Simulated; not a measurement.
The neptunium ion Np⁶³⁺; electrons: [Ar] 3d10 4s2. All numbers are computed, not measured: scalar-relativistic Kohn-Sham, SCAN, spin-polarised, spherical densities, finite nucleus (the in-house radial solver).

```
Z 93
configuration [Ar] 3d5 3d5 4s2
relativity scalar-relativistic
functional scan,scan
spin polarised
nucleus finite rms 5.7436 fm
c 137.035999084
```

Wanted: the number of electrons inside radius r (solid) and the radial density 4πr²ρ (dashed).

The count levels off at 30 electrons. Half of them lie within 0.107 bohr, 90 % within 0.219 bohr and 99 % within 0.376 bohr. The radial density has minima at 0.0173 and 0.0774 bohr, where the count stands at 1.9 and 10.9; these part the shells that the density resolves.

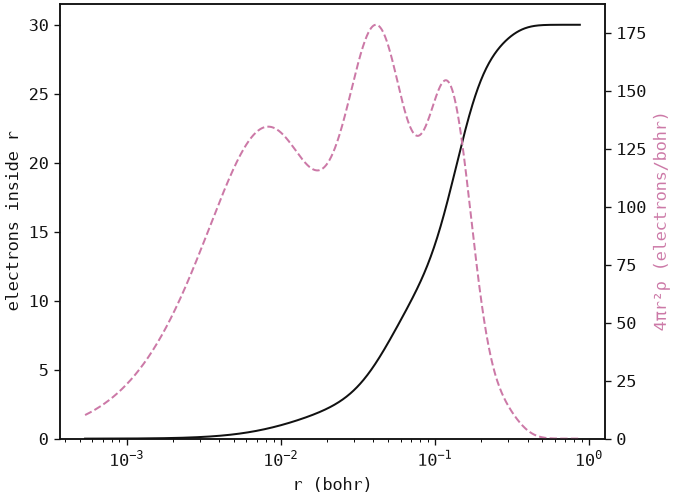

The run behind this took 0.41 s of wall time on one thread (processor not recorded).
